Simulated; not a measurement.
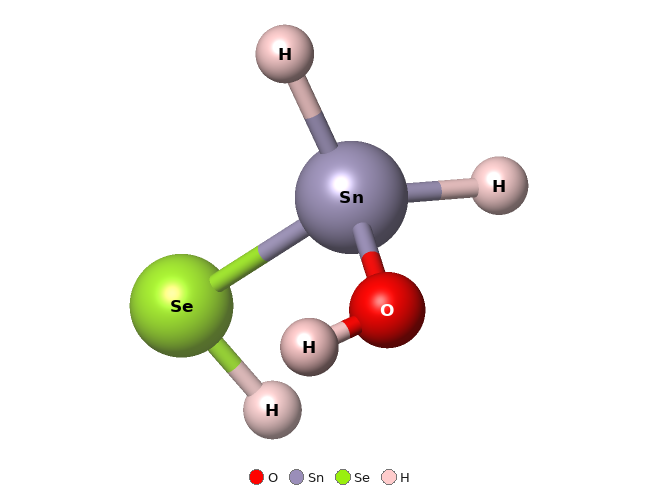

The picture shows the input geometry.

Input:

```yaml
crystal:
  periodic: [false, false, false]
  atoms:
    - {symbol: O, position_ang: [-1.676148, -0.431007, -0.249940]}
    - {symbol: Sn, position_ang: [-0.065995, 0.663040, 0.011836]}
    - {symbol: Se, position_ang: [1.968760, -0.816733, -0.211804]}
    - {symbol: H, position_ang: [-1.583928, -1.054189, -0.974829]}
    - {symbol: H, position_ang: [0.053963, 1.828369, -1.227922]}
    - {symbol: H, position_ang: [-0.269478, 1.277656, 1.581833]}
    - {symbol: H, position_ang: [1.634027, -1.535035, 1.025125]}
basis:
  gaussian: {orbitals: def2-SVP}
hamiltonian: {xc: {name: PBE}}
md: {timestep: 0.5 fs, n_steps: 50, ensemble: nvt_langevin, temperature: 500, initial_velocities: maxwell_boltzmann, friction: 0.01, seed: 338}
```

Command:

```sh
dft run in.yaml --threads 2 --pin off --events-out ev --progress --plain --max-ram 4352MiB
```

What the program printed (its end):

```
mean field -73271.66123034 eV, -2692.6838848994 hartree, gradient 1.5e-5 eV, S^2 0.000000; 1 other end points of the search recorded, 0 dependent functions left out
the calculation of the forces begins
reference -73271.66126800 eV, -2692.6838862832 hartree; 34, 34 occupied and 58, 58 virtual orbitals, 1012 factors
md step    50: t =    25.00 fs  T =   258.2 K  F+E_penalty+E_count = -73271.66123034 eV  E_kin = 0.233667 eV  (29 SCF iters)
Total energy: -73271.66126800 eV, -2692.6838862832 hartree
Atom 0 at    -1.781354    -0.489901    -0.243037 Å, force     0.634592     0.928005     1.244187 eV/Å
Atom 1 at    -0.077832     0.645435     0.010143 Å, force    -0.466753     1.032724    -0.666014 eV/Å
Atom 2 at     1.967766    -0.811418    -0.175039 Å, force     0.520301    -0.290884    -0.529993 eV/Å
Atom 3 at    -1.775600    -0.743297    -1.164150 Å, force    -0.082678    -0.402581    -1.135981 eV/Å
Atom 4 at     0.224281     1.839129    -1.418962 Å, force    -0.424982    -0.885635     0.990742 eV/Å
Atom 5 at    -0.200526     1.498636     1.550311 Å, force    -0.093672    -0.341567    -0.394911 eV/Å
Atom 6 at     2.202777    -0.983925     1.258907 Å, force    -0.086808    -0.040062     0.491971 eV/Å
Dipole moment:     0.098231     0.138869    -0.014609 e Å
```

The run converged.

The run behind this (7 atoms in its input) needed 71 s on 2 threads of Arm Neoverse V1. The host was shared with other jobs. The program was a development build.
